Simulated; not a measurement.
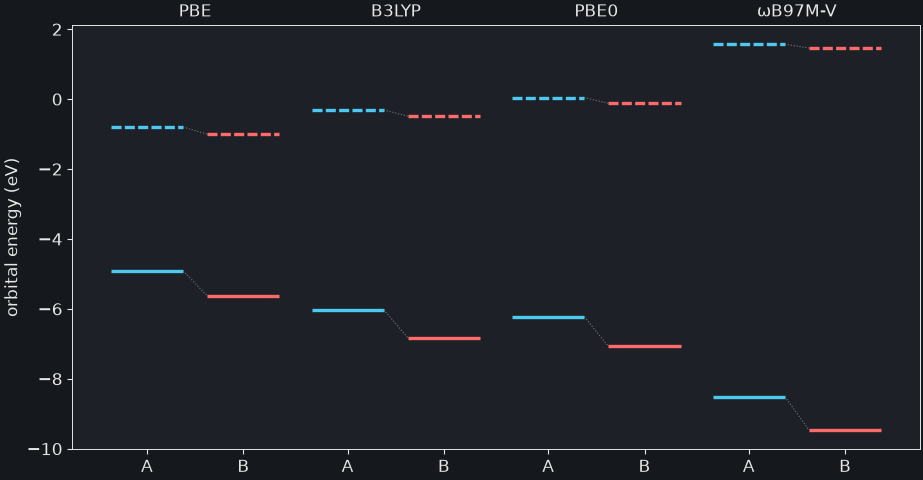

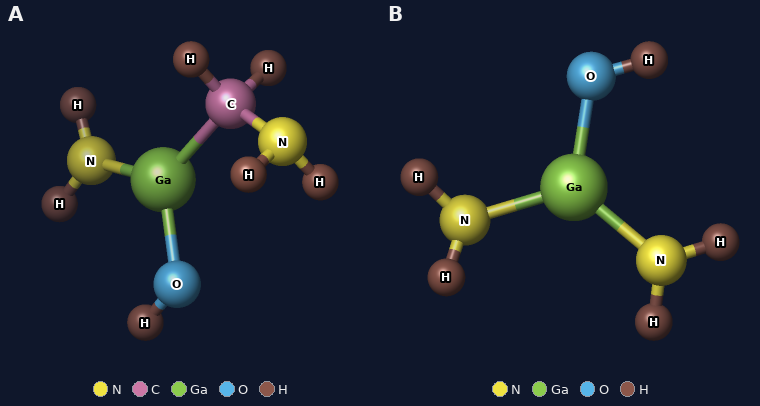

One change: A, CH₇GaN₂O (SMILES N[CH2][Ga]([NH2])[OH]), becomes B, GaN₂H₅O (SMILES [NH2][Ga]([NH2])[OH]). CH₄N (bound through C) on Ga is replaced by NH₂. HOMO (solid) and LUMO (dashed) computed in def2-TZVPP at PBE0-D4/def2-TZVP geometries, both minima by their frequencies, gas phase. Empty levels above zero depend strongly on the basis.

**What does the change do to HOMO and LUMO?**

PBE: the HOMO falls by 0.71 eV, the LUMO falls by 0.20 eV, and the separation goes from 4.11 to 4.62 eV. B3LYP: the HOMO falls by 0.80 eV, the LUMO falls by 0.18 eV, and the separation goes from 5.72 to 6.34 eV. PBE0: the HOMO falls by 0.85 eV, the LUMO falls by 0.16 eV, and the separation goes from 6.27 to 6.96 eV. ωB97M-V: the HOMO falls by 0.96 eV, the LUMO falls by 0.11 eV, and the separation goes from 10.08 to 10.93 eV.

**Do the functionals agree on the effect?**

They agree on the direction for both levels; the HOMO shift lies between −0.96 and −0.71 eV and the LUMO shift between −0.20 and −0.11 eV, while the separations themselves differ by up to 6.3 eV between functionals.

Note: one conformer of each flexible molecule.
